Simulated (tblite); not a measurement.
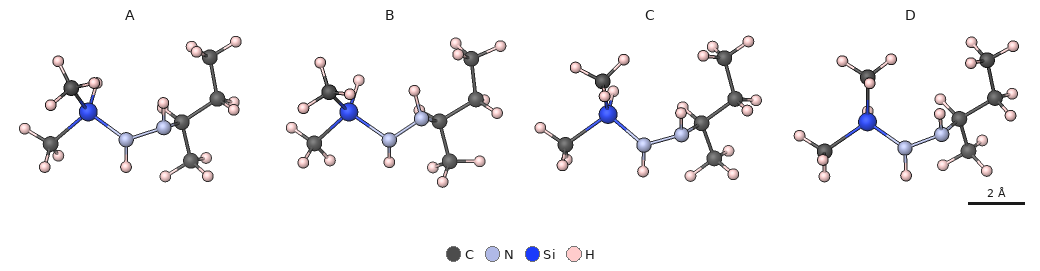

4 geometries from one relaxation of C$_{6}$H$_{18}$N$_{2}$Si, in shuffled order. A ball-and-stick model, seen at a tilt.

These are results of GFN2-xTB geometry optimisation, gas phase (tblite), not measurements. 

### Put them in the order of the run, from the start to the converged end.

B, A, C, D. They are steps 0, 69, 142, 281, at +27.1 kcal/mol, +2.30 kcal/mol, +0.87 kcal/mol relative to the last. The largest move after the best rigid fit is that of an H atom, 2.58 Å. By element the largest moves are H 2.58 Å, C 1.35 Å, Si 0.61 Å, N 0.57 Å. Near-neighbour distances that change, for instance: N–Si 1.791 → 1.730 Å, C–H 1.138 → 1.087 Å, H–N 1.059 → 1.016 Å, N–N 1.382 → 1.416 Å. Bond angles that change, for instance: N–N–Si 111.7° → 125.2°, Si–N–H 108.7° → 119.4°, N–N–H 116.9° → 109.5°. Groups turn about C–C by about 55°, C–Si by about 50°, N–N by about 50°. The energy falls by 27.1 kcal/mol in 281 geometry steps.
